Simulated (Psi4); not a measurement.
**Energy and gradient calculation of C$_{4}$H$_{2}$N (part 1 of 2)**

- system: C$_{4}$H$_{2}$N (3-cyano propargyl radical), multiplicity 2
- method: BHLYP/cc-pVDZ, UKS (Psi4 1.11)

The geometry comes from this level: PBE0-D4/def2-TZVP.

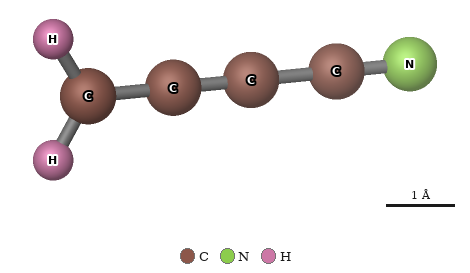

*The structure (ball-and-stick view, seen at a tilt).*

Input (c4h2n.json)
```
{
  "schema_name": "qcschema_input",
  "schema_version": 1,
  "molecule": {
    "schema_name": "qcschema_molecule",
    "schema_version": 2,
    "symbols": ["C", "C", "C", "C", "N", "H", "H"],
    "geometry": [-1.32579405, 1.91179813, 2.19308386, -0.26985289, 0.38932138, 0.4464478, 0.69524914, -1.00227294, -1.14999283, 1.75419497, -2.52960629, -2.90176895, 2.66415479, -3.8418888, -4.40691691, -3.07386631, 1.38382754, 3.11920084, -0.44408564, 3.68882098, 2.699984],
    "molecular_charge": 0,
    "molecular_multiplicity": 2,
    "fix_symmetry": "c1",
    "fix_com": true,
    "fix_orientation": true
  },
  "driver": "gradient",
  "model": {
    "method": "bhhlyp",
    "basis": "cc-pVDZ"
  },
  "keywords": {
    "reference": "uks",
    "puream": true,
    "e_convergence": 1e-09,
    "d_convergence": 1e-08,
    "scf_type": "pk",
    "dft_radial_points": 99,
    "dft_spherical_points": 590,
    "maxiter": 100,
    "scf_properties": ["WIBERG_LOWDIN_INDICES", "MULLIKEN_CHARGES", "QUADRUPOLE"]
  }
}
```

Launched with:
```bash
psi4 --qcschema c4h2n.json -n 1 --memory 2200MB
```

Output
```
Psi4 1.11 release

gradient() will perform analytic gradient computation.

   => Loading Basis Set <=

    Name: CC-PVDZ
    Role: ORBITAL
    Keyword: BASIS

         ---------------------------------------------------------
                                   SCF
                              UKS Reference
                        1 Threads,   2098 MiB Core
         ---------------------------------------------------------

  ==> Geometry <==

    Molecular point group: c1
    Full point group: C1

    Geometry (in Bohr), charge = 0, multiplicity = 2:

       Center              X                  Y                   Z               Mass
    ------------   -----------------  -----------------  -----------------  -----------------
         C           -1.325794050000     1.911798130000     2.193083860000    12.000000000000
         C           -0.269852890000     0.389321380000     0.446447800000    12.000000000000
         C            0.695249140000    -1.002272940000    -1.149992830000    12.000000000000
         C            1.754194970000    -2.529606290000    -2.901768950000    12.000000000000
         N            2.664154790000    -3.841888800000    -4.406916910000    14.003074004430
         H           -3.073866310000     1.383827540000     3.119200840000     1.007825032230
         H           -0.444085640000     3.688820980000     2.699984000000     1.007825032230

  Running in c1 symmetry.

  Rotational constants: A =      9.63075  B =      0.06078  C =      0.06039 [cm^-1]
  Rotational constants: A = 288722.76710  B =   1821.99568  C =   1810.57001 [MHz]
  Nuclear repulsion =  115.365742594997570

  Charge       = 0
  Multiplicity = 2
  Electrons    = 33
  Nalpha       = 17
  Nbeta        = 16

  ==> Algorithm <==

  SCF Algorithm Type is PK.
  DIIS enabled.
  MOM disabled.
  Fractional occupation disabled.
  Guess Type is SAD.
  Energy threshold   = 1.00e-09
  Density threshold  = 1.00e-08
  Integral threshold = 1.00e-12

  ==> Primary Basis <==

  Basis Set: CC-PVDZ
    Blend: CC-PVDZ
    Number of shells: 36
    Number of basis functions: 80
    Number of Cartesian functions: 85
    Spherical Harmonics?: true
    Max angular momentum: 2

  ==> DFT Potential <==

   => LibXC <=

    Version 7.1.2

   => Composite Functional: BHANDHLYP <=

    BHandHLYP Hyb-GGA Exchange-Correlation Functional

    Defined through Gaussian implementation.

    Deriv               =              1
    GGA                 =           TRUE
    Meta                =          FALSE

    Exchange Hybrid     =           TRUE
    MP2 Hybrid          =          FALSE

   => Exchange Functionals <=

    0.5000         Becke 88

   => Exact (HF) Exchange <=

    0.5000               HF

   => Correlation Functionals <=

    1.0000   Lee, Yang & Parr

   => LibXC Density Thresholds  <==

    XC_HYB_GGA_XC_BHANDHLYP:  1.00E-15

   => Molecular Quadrature <=

    Radial Scheme          =       TREUTLER
    Pruning Scheme         =           NONE
    Nuclear Scheme         =       TREUTLER

    Blocking Scheme        =         OCTREE
    BS radius alpha        =              1
    Pruning alpha          =              1
    Radial Points          =             99
    Spherical Points       =            590
    Total Points           =         385636
    Total Blocks           =           2805
    Max Points             =            256
    Max Functions          =             80
    Weights Tolerance      =       1.00E-15

  ==> Integral Setup <==

  Using in-core PK algorithm.
   Calculation information:
      Number of atoms:                   7
      Number of AO shells:              36
      Number of primitives:            120
      Number of atomic orbitals:        85
      Number of basis functions:        80

      Integral cutoff                 1.00e-12
      Number of threads:                 1

  Performing in-core PK
  Using 10500840 doubles for integral storage.
  We computed 195400 shell quartets total.
  Whereas there are 222111 unique shell quartets.

  ==> DiskJK: Disk-Based J/K Matrices <==

    J tasked:                  Yes
    K tasked:                  Yes
    wK tasked:                  No
    Memory [MiB]:              839
    Schwarz Cutoff:          1E-12

  Cached 100.0% of DFT collocation blocks in 0.717 [GiB].

  Minimum eigenvalue in the overlap matrix is 9.4845983826E-05.
  Reciprocal condition number of the overlap matrix is 2.1202738560E-05.
    Using symmetric orthogonalization.

  ==> Pre-Iterations <==

  SCF Guess: Superposition of Atomic Densities via on-the-fly atomic UHF (no occupation information).

   -------------------------
    Irrep   Nso     Nmo
   -------------------------
     A         80      80
   -------------------------
    Total      80      80
   -------------------------

  ==> Iterations <==

                        Total Energy        Delta E     RMS |[F,P]|

   @UKS iter SAD:  -207.15916133352920   -2.07159e+02   0.00000e+00
   @UKS iter   1:  -208.01162753560683   -8.52466e-01   5.69676e-03 ADIIS/DIIS
   @UKS iter   2:  -208.04288745240999   -3.12599e-02   5.58607e-03 ADIIS/DIIS
   @UKS iter   3:  -208.12271092956567   -7.98235e-02   2.11474e-03 ADIIS/DIIS
   @UKS iter   4:  -208.13694837726146   -1.42374e-02   3.19970e-04 ADIIS/DIIS
   @UKS iter   5:  -208.13788948861301   -9.41111e-04   1.78818e-04 ADIIS/DIIS
   @UKS iter   6:  -208.13820593035848   -3.16442e-04   9.81689e-05 DIIS
   @UKS iter   7:  -208.13840522663895   -1.99296e-04   6.32458e-05 DIIS
   @UKS iter   8:  -208.13845919086441   -5.39642e-05   4.12514e-05 DIIS
   @UKS iter   9:  -208.13850653411910   -4.73433e-05   2.65322e-05 DIIS
   @UKS iter  10:  -208.13853891656743   -3.23824e-05   1.41004e-05 DIIS
   @UKS iter  11:  -208.13854686149048   -7.94492e-06   4.81548e-06 DIIS
   @UKS iter  12:  -208.13854754033565   -6.78845e-07   2.30953e-06 DIIS
   @UKS iter  13:  -208.13854769592871   -1.55593e-07   7.36742e-07 DIIS
   @UKS iter  14:  -208.13854770832486   -1.23962e-08   4.16793e-07 DIIS
   @UKS iter  15:  -208.13854771115936   -2.83450e-09   1.74013e-07 DIIS
   @UKS iter  16:  -208.13854771186777   -7.08411e-10   7.98002e-08 DIIS
   @UKS iter  17:  -208.13854771200687   -1.39096e-10   4.73907e-08 DIIS
   @UKS iter  18:  -208.13854771204072   -3.38503e-11   2.56456e-08 DIIS
   @UKS iter  19:  -208.13854771205473   -1.40119e-11   1.81195e-08 DIIS
   @UKS iter  20:  -208.13854771205754   -2.81375e-12   6.73144e-09 DIIS
  Energy and wave function converged.

  ==> Post-Iterations <==

   Electrons on quadrature grid:
      Nalpha   =   17.0000000088 ; deviation = 8.836e-09
      Nbeta    =   16.0000000031 ; deviation = 3.149e-09
      Ntotal   =   33.0000000120 ; deviation = 1.199e-08

   @Spin Contamination Metric:   8.505524984E-02
   @S^2 Expected:                7.500000000E-01
   @S^2 Observed:                8.350552498E-01
   @S   Expected:                5.000000000E-01
   @S   Observed:                5.000000000E-01

    Orbital Energies [Eh]
    ---------------------

    Alpha Occupied:

       1A    -14.842828     2A    -10.663429     3A    -10.662199
       4A    -10.658983     5A    -10.657322     6A     -1.061156
       7A     -0.955935     8A     -0.875517     9A     -0.749071
      10A     -0.595128    11A     -0.555678    12A     -0.484596
      13A     -0.470966    14A     -0.459948    15A     -0.413848
      16A     -0.347782    17A     -0.299219

    Alpha Virtual:

      18A     -0.006278    19A      0.034075    20A      0.097756
      21A      0.148662    22A      0.221530    23A      0.230552
      24A      0.232556    25A      0.273177    26A      0.343872
      27A      0.410524    28A      0.478381    29A      0.497127
      30A      0.504573    31A      0.524488    32A      0.531524
      33A      0.582092    34A      0.625052    35A      0.652870
      36A      0.679725    37A      0.714263    38A      0.763932
      39A      0.770700    40A      0.878362    41A      0.933589
      42A      0.939769    43A      0.945133    44A      0.983123
      45A      0.985341    46A      0.997758    47A      1.028526
      48A      1.076450    49A      1.103151    50A      1.196477
      51A      1.210103    52A      1.241077    53A      1.268873
      54A      1.344095    55A      1.418415    56A      1.455459
      57A      1.489497    58A      1.526060    59A      1.588120
      60A      1.603011    61A      1.654978    62A      1.686992
      63A      1.778525    64A      1.883870    65A      1.962525
      66A      1.980371    67A      1.981133    68A      2.001793
      69A      2.005681    70A      2.307698    71A      2.336035
      72A      2.340369    73A      2.490447    74A      2.648632
      75A      2.702338    76A      2.894221    77A      2.946369
      78A      3.153153    79A      3.176354    80A      3.269623

    Beta Occupied:

       1A    -14.834856     2A    -10.667754     3A    -10.664867
       4A    -10.651645     5A    -10.646778     6A     -1.047523
       7A     -0.943960     8A     -0.843115     9A     -0.744487
      10A     -0.588934    11A     -0.551432    12A     -0.458439
      13A     -0.453564    14A     -0.451453    15A     -0.374064
      16A     -0.342516

    Beta Virtual:

      17A     -0.086875    18A     -0.006321    19A      0.067111
      20A      0.104319    21A      0.151682    22A      0.226137
      23A      0.235060    24A      0.262621    25A      0.275081
      26A      0.349314    27A      0.412617    28A      0.494148
      29A      0.495591    30A      0.522140    31A      0.535288
      32A      0.549839    33A      0.575933    34A      0.634867
      35A      0.655633    36A      0.686379    37A      0.720416
      38A      0.768600    39A      0.784719    40A      0.882902
      41A      0.937862    42A      0.957153    43A      0.965651
      44A      0.988878    45A      0.991142    46A      1.010899
      47A      1.046207    48A      1.096440    49A      1.108563
      50A      1.188460    51A      1.201594    52A      1.248226
      53A      1.270729    54A      1.346855    55A      1.436524
      56A      1.469371    57A      1.500376    58A      1.525559
      59A      1.587571    60A      1.602467    61A      1.657510
      62A      1.694828    63A      1.801221    64A      1.901721
      65A      1.981323    66A      1.984627    67A      1.995870
      68A      2.020334    69A      2.025518    70A      2.309034
      71A      2.338157    72A      2.354874    73A      2.494974
      74A      2.651494    75A      2.705964    76A      2.899930
      77A      2.958081    78A      3.155776    79A      3.177527
      80A      3.273864

    Final Occupation by Irrep:
              A
    DOCC [    16 ]
    SOCC [     1 ]
    NA   [    17 ]
    NB   [    16 ]

  @UKS Final Energy:  -208.13854771205754

   => Energetics <=

    Nuclear Repulsion Energy =            115.3657425949975703
    One-Electron Energy =                -507.0899158504862498
    Two-Electron Energy =                 198.7156150148415463
    DFT Exchange-Correlation Energy =     -15.1299894714104202
    Empirical Dispersion Energy =           0.0000000000000000
    VV10 Nonlocal Energy =                  0.0000000000000000
    Total Energy =                       -208.1385477120575445
```

Time and hardware: the Psi4 run behind this (7 atoms in its input) took 53 s on one thread of AMD EPYC 7R43 (Zen 3). The host was shared, so the time is rough.
